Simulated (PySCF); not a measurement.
# NMR shielding calculation, with input and output: C5H10O4Si

The run: NMR shielding calculation of C5H10O4Si, SMILES COC(=O)[C@@H]1CCO[SiH2]O1. Method and program: GIAO B97-2/def2-SVP NMR shielding, non-relativistic, gas phase (PySCF 2.14.0).

The geometry comes from this level: GFN2-xTB. Figures and captions count atoms from 1; the log counts them from 0 in places.

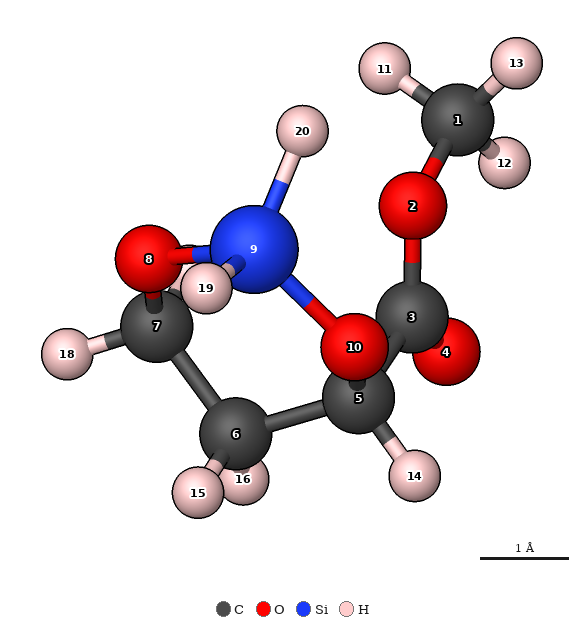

**Figure 1.** The structure as given in the input (ball-and-stick view, seen at a tilt; atoms are numbered from 1 in the order of the input). Bond lengths as drawn: C–C 1.53 to 1.54 Å, C–H 1.09 to 1.10 Å, C–O 1.20 to 1.42 Å, H–Si 1.45 to 1.46 Å and O–Si 1.63 to 1.64 Å.

Input:
```
{"job": {"xc": "B97-2", "basis": "def2-SVP", "kind": "nmr", "pop": false}, "charge": 0, "multiplicity": 1}
C      2.664069     0.848299    -0.202877
O      1.385106     0.513361     0.320240
C      1.047403    -0.766647     0.380022
O      1.742855    -1.681316     0.018824
C     -0.364109    -0.958201     0.928092
C     -1.275999    -1.338598    -0.248119
C     -1.309396    -0.222393    -1.287966
O     -1.680434     1.016020    -0.753160
Si    -1.381103     1.462152     0.786862
O     -0.840576     0.154178     1.609718
H      2.537235     1.287291    -1.193619
H      3.283315    -0.048449    -0.270236
H      3.112871     1.576521     0.470600
H     -0.324841    -1.791745     1.642991
H     -2.282046    -1.491429     0.146513
H     -0.915965    -2.259180    -0.706149
H     -0.322081    -0.126167    -1.759104
H     -2.037456    -0.464556    -2.071108
H     -2.658862     1.777744     1.403912
H     -0.385135     2.523794     0.781527
```

The first line tells a small driver script what to run in PySCF; the rest is the geometry in Å.

Machine: 1 CPU thread, shared host.

Launched with:
```bash
OMP_NUM_THREADS=1 python <driver script> task.json out
```

The program's output:
```
coarse grid: 17600 points
cycle   1  E = -785.9722012306  dE =  1.726e+00  |g| = 1.217e+00  |ddm| = 4.741e+00
cycle   2  E = -785.4101893806  dE =  5.620e-01  |g| = 2.097e+00  |ddm| = 3.253e+00
cycle   3  E = -786.2270906491  dE = -8.169e-01  |g| = 3.399e-01  |ddm| = 2.297e+00
cycle   4  E = -786.2479833669  dE = -2.089e-02  |g| = 1.199e-01  |ddm| = 3.947e-01
cycle   5  E = -786.2505316822  dE = -2.548e-03  |g| = 2.482e-02  |ddm| = 1.097e-01
cycle   6  E = -786.2506730435  dE = -1.414e-04  |g| = 6.449e-03  |ddm| = 3.396e-02
cycle   7  E = -786.2506819413  dE = -8.898e-06  |g| = 1.457e-03  |ddm| = 8.016e-03
final grid: 166520 points
cycle   8  E = -786.3791370316  dE = -5.536e-05  |g| = 8.380e-03  |ddm| = 4.880e-02
cycle   9  E = -786.3791215524  dE =  1.548e-05  |g| = 1.248e-02  |ddm| = 1.842e-02
cycle  10  E = -786.3791498103  dE = -2.826e-05  |g| = 1.276e-03  |ddm| = 1.135e-02
cycle  11  E = -786.3791501099  dE = -2.997e-07  |g| = 4.386e-04  |ddm| = 1.489e-03
cycle  12  E = -786.3791501422  dE = -3.222e-08  |g| = 1.690e-04  |ddm| = 5.388e-04
cycle  13  E = -786.3791501480  dE = -5.854e-09  |g| = 2.482e-05  |ddm| = 1.821e-04
cycle  14  E = -786.3791501481  dE = -1.291e-10  |g| = 7.807e-06  |ddm| = 3.330e-05
```

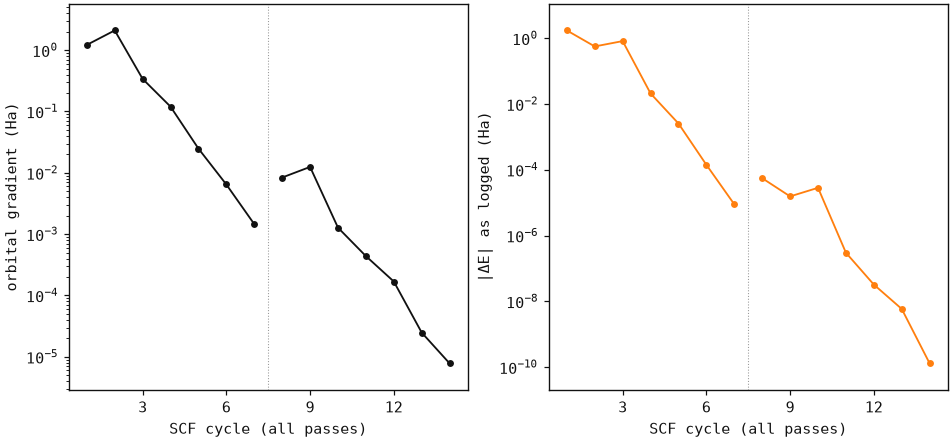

**Figure 2.** Convergence of the self-consistent field: orbital gradient and size of the energy change against the SCF cycle. The dotted line marks the change from a coarse to the final integration grid. The first 7 cycles use a coarse grid, the final grid takes over at cycle 8, and the field converges after 14 cycles in all.

```
converged SCF energy = -786.3791501481

GIAO shielding tensors (ppm)
atom      isotropic    diamagn.    paramagn.     s11        s22        s33       span
  0 C      148.228     241.528     -93.300    114.442    138.175    192.066     77.624
  1 O      169.058     403.547    -234.489     -1.111    227.648    280.637    281.749
  2 C       26.427     260.565    -234.138    -62.133     56.206     85.208    147.340
  3 O      -32.785     397.443    -430.228   -282.604   -164.835    349.084    631.689
  4 C      123.931     254.135    -130.204    105.158    114.854    151.781     46.623
  5 C      160.022     252.452     -92.430    148.216    163.498    168.351     20.135
  6 C      136.499     247.085    -110.585    115.450    121.543    172.505     57.055
  7 O      315.862     397.219     -81.358    265.233    318.944    363.408     98.175
  8 Si     449.852     882.437    -432.585    416.664    463.174    469.717     53.053
  9 O      299.705     399.443     -99.738    251.410    317.805    329.901     78.492
 10 H       28.523      30.323      -1.800     23.577     27.128     34.864     11.287
 11 H       26.639      29.011      -2.372     22.476     26.054     31.386      8.910
 12 H       28.434      28.323       0.111     23.805     26.665     34.832     11.027
 13 H       27.191      31.027      -3.836     23.269     26.766     31.536      8.267
 14 H       29.855      31.004      -1.149     26.639     27.693     35.232      8.593
 15 H       30.295      32.197      -1.902     26.166     28.677     36.041      9.875
 16 H       28.033      34.715      -6.682     25.742     26.832     31.526      5.784
 17 H       27.827      28.733      -0.906     22.825     26.992     33.663     10.839
 18 H       27.084      30.092      -3.009     23.727     24.037     33.487      9.760
 19 H       26.681      32.357      -5.676     22.695     25.233     32.116      9.421
```

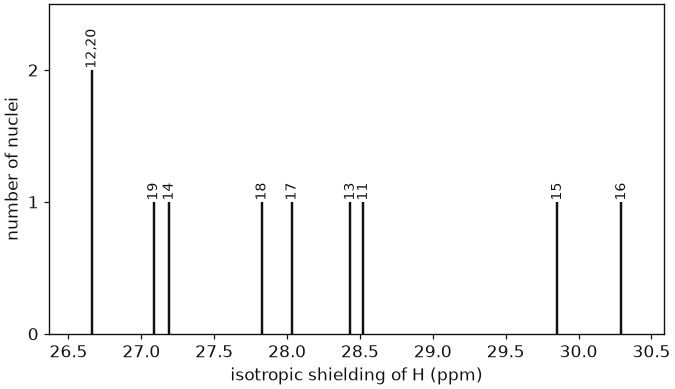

**Figure 3.** Isotropic shieldings of the hydrogen nuclei in this fixed geometry, labelled by atom number; shielding grows to the right, so chemical shift grows to the left. The least shielded is H12 (26.6 ppm), the most shielded H16 (30.3 ppm).

Key numbers:

```json
{"quantity": "outcome", "value": "converged"}
{"quantity": "total energy", "value": "−786.379150 hartree"}
{"quantity": "HOMO", "value": "−7.32 eV"}
{"quantity": "LUMO", "value": "0.10 eV"}
{"quantity": "dipole moment", "value": "1.07 D"}
{"quantity": "isotropic shielding, C", "value": "26.4 to 160.0 ppm"}
{"quantity": "isotropic shielding, O", "value": "−32.8 to 315.9 ppm"}
{"quantity": "isotropic shielding, Si", "value": "449.9 ppm"}
{"quantity": "isotropic shielding, H", "value": "26.6 to 30.3 ppm"}
{"quantity": "wall time", "value": "27 s"}
{"quantity": "peak memory", "value": "0.92 GiB"}
```

Hardware: one thread of Arm Neoverse V2. The machine was shared with other jobs.
